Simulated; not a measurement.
# Run report: GaH₂Cl, energy and gradient calculation

The run: energy and gradient calculation of GaH₂Cl. Method and program: CCSD/cc-pVTZ, RHF.

The atoms were displaced at random from an optimised geometry. Figures and captions count atoms from 1; the log counts them from 0 in places.

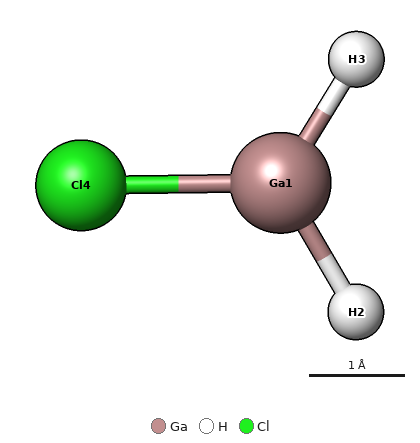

Figure 1. The structure (ball-and-stick view, seen on its broad side; atoms are numbered from 1 in the order of the input). Sticks mark near contacts. Bond lengths as drawn: Cl–Ga 2.10 Å and Ga–H 1.53 to 1.59 Å.

### The input
```yaml
crystal:
  periodic: [false, false, false]
  atoms:
    - symbol: Ga
      position_ang: [0.061031, 0.114817, 0.019551]
    - symbol: H
      position_ang: [1.645935, 0.089589, -0.001272]
    - symbol: H
      position_ang: [-0.650518, 1.469120, -0.035008]
    - symbol: Cl
      position_ang: [-0.992825, -1.700362, 0.029318]
basis:
  gaussian:
    orbitals: cc-pVTZ
    fitting: {mean_field: def2-universal-jkfit, correlation: aug-cc-pVTZ-rifit.json}
    nuclear_model: gaussian
correlation: {method: ccsd, electrons: outside_noble_gas}
output: {forces: true, orbitals: {seedname: orbitals}}
```

Hardware: 1 thread of Intel Xeon @ 2.70GHz, 189 GiB of memory available, shared host.

Launch command:
```bash
dft run input.yaml --threads 1 --pin off --max-ram 3480MiB --events-out events.jsonl --progress --plain --runs-dir runs
```

### Log
```
Functional definition: HF
  name "HF"
  exchange = exact_x
  correlation = 0
430 factors; integrals over basis functions are off by at most 1.2e0 eV
430 factors; integrals over basis functions are off by at most 1.3e2 eV
mean field evaluation 1: about -64871.3952 eV, gradient 1.4e1 eV
mean field evaluation 2: about -64872.0265 eV, gradient 6.4e0 eV
mean field evaluation 4: about -64872.1229 eV, gradient 3.8e-1 eV
mean field evaluation 8: about -64871.3950 eV, gradient 1.4e1 eV
mean field -64872.12330737 eV, -2384.0065596412 hartree, gradient 1.0e-6 eV, S^2 0.000000; 0 other end points of the search recorded, 0 dependent functions left out
19 core orbitals not correlated: weight in the atoms' cores, before any rotation towards them, 0.973 or more for the frozen orbitals, at most 0.036 for the correlated occupied ones
reference -64872.12330737 eV, -2384.0065596412 hartree; 6, 6 occupied and 80, 80 virtual orbitals, 430 factors
second order -7.30474214 eV of doubles, -0.00000000 eV of singles
cycle   1  -7.90627620 eV  change   -6.0e-1 eV  update   5.7e-2
cycle   2  -8.12978109 eV  change   -2.2e-1 eV  update   1.8e-2
cycle   3  -8.14922347 eV  change   -1.9e-2 eV  update   6.4e-3
cycle   4  -8.14573130 eV  change    3.5e-3 eV  update   2.0e-3
cycle   5  -8.14548551 eV  change    2.5e-4 eV  update   6.9e-4
cycle   6  -8.14549846 eV  change   -1.3e-5 eV  update   2.2e-4
cycle   7  -8.14549637 eV  change    2.1e-6 eV  update   6.5e-5
cycle   8  -8.14551104 eV  change   -1.5e-5 eV  update   2.2e-5
cycle   9  -8.14550870 eV  change    2.3e-6 eV  update   6.4e-6
the calculation of the forces begins
Total energy: -64880.26881607 eV, -2384.3059015647 hartree
Atom 0 at     0.061031     0.114817     0.019551 Å, force     1.248207     0.601740    -0.106339 eV/Å
Atom 1 at     1.645935     0.089589    -0.001272 Å, force    -0.081869    -0.216652     0.050376 eV/Å
Atom 2 at    -0.650518     1.469120    -0.035008 Å, force    -0.592060     0.526425     0.022003 eV/Å
Atom 3 at    -0.992825    -1.700362     0.029318 Å, force    -0.574278    -0.911513     0.033959 eV/Å
Dipole moment:     0.107987     0.250022     0.016363 e Å
```

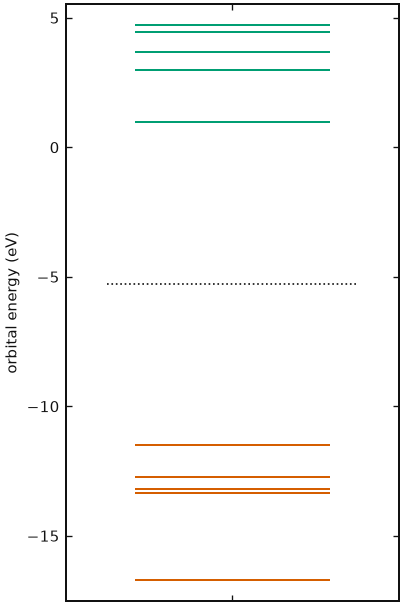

Figure 2. Orbital energies near the frontier (SCF reference); the dotted line parts filled from empty levels, and levels within 0.02 eV of each other stand side by side. Highest filled −11.50 eV, lowest empty 0.98 eV, 12.48 eV apart.

### Results in brief

```json
{"quantity": "outcome", "value": "converged"}
{"quantity": "total energy", "value": "−2384.305902 hartree"}
{"quantity": "SCF energy", "value": "−2384.006560 hartree"}
{"quantity": "MP2 energy", "value": "−2384.275004 hartree"}
{"quantity": "CCSD energy", "value": "−2384.305902 hartree"}
{"quantity": "correlation energy", "value": "−0.299342 hartree"}
{"quantity": "basis functions", "value": "105"}
{"quantity": "largest force", "value": "1.390 eV/Å"}
{"quantity": "T1 diagnostic", "value": "0.008"}
{"quantity": "SCF solution under orbital rotations", "value": "stable"}
{"quantity": "HOMO of the SCF reference", "value": "−11.50 eV"}
{"quantity": "LUMO of the SCF reference", "value": "0.98 eV"}
{"quantity": "wall time", "value": "8.4 s"}
{"quantity": "peak memory", "value": "0.3 GiB"}
```

Settings chosen away from the usual ones: partner set to rattled (from base).
